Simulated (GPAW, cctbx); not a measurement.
# What bonds do to a routine refinement of BaO

BaO in the hexagonal space group P6₃/mmc; a = 3.856 Å and c = 6.811 Å. X-ray intensities were simulated from a density by PBE in GPAW (a 550 eV cutoff and 6 × 6 × 3 k-points), with known thermal motion and noise (60,000 counts for the strongest reflection, and 0.5 % on top), and then refined in cctbx with spherical atoms, as is usual. The goodness of fit tells how far the misfit exceeds the noise, for three ranges of the data; d is the spacing of the reflecting planes.

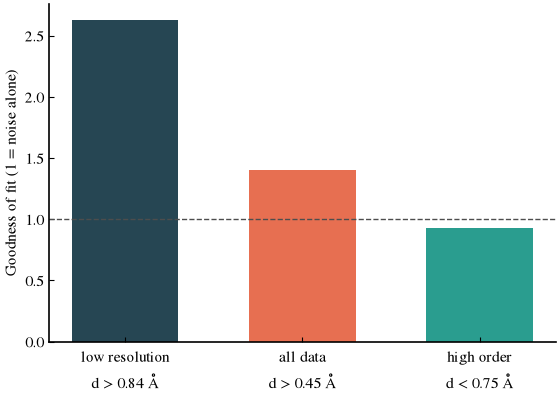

With the low-resolution data alone the goodness of fit is 2.6, with the high-order data 0.9. The shared and shifted outer electrons show at low angles; at high angles the cores do nearly all of the scattering, and they stay spherical. In all three fits the displacement parameters stay within 5 % or three standard uncertainties of the true ones.

```
          data  unique reflections  goodness of fit  R1 (%)
low resolution                  43             2.63    0.25
      all data                 227             1.40    0.23
    high order                 170             0.93    0.22
```

This is not the usual form of BaO, which has the space group Fm3̄m.

Measured cost of the runs behind these results (BaO), on shared hosts:

| program | run | level | atoms | k-mesh | cutoff | hardware | runs | wall time |
| --- | --- | --- | --- | --- | --- | --- | --- | --- |
| GPAW | SCF and density | PBE | 4 | 6×6×3 | 550 eV | 4 MPI ranks of Arm Neoverse N1 | 1 | 15 s |
| cctbx | simulated reflections | – | – | – | – | 1 thread of Arm Neoverse N1 | 1 | 0.42 s |
| cctbx | refinement | – | – | – | – | 1 thread of Arm Neoverse N1 | 3 | 0.53 to 0.57 s each |

Each time is that of one step. Some steps read the files of earlier runs, which need not all be listed here.
